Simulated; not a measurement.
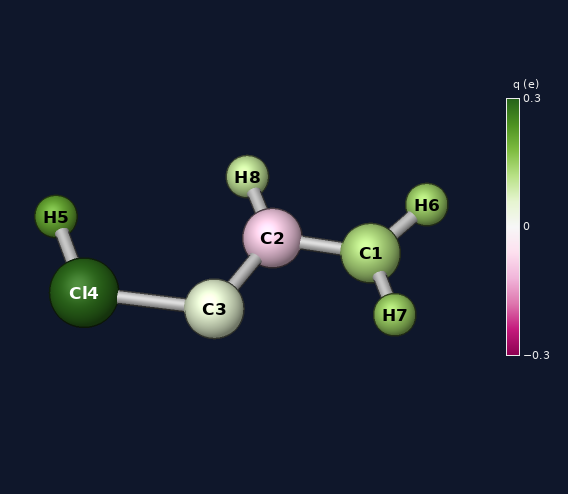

Atoms are coloured by their Mulliken charges. State: charge +1, singlet. Computed geometry: PBE-D4/def2-SVP optimisation. No frequency run is at hand to confirm it as a minimum. Properties computed with RKS PBE-D4/def2-SVP.

Give the Mulliken charges atom by atom.

```csv
atom,value (e)
C1,0.13
C2,−0.09
C3,0.06
Cl4,0.29
H5,0.21
H6,0.15
H7,0.15
H8,0.10
```

Mulliken values depend strongly on the basis set and can even reverse the polarity of a bond.

Run time: the run behind this (8 atoms in its input) needed 19 s of wall time on 2 threads of Arm Neoverse V1. The host was shared, so the time is rough. The program was a development build.
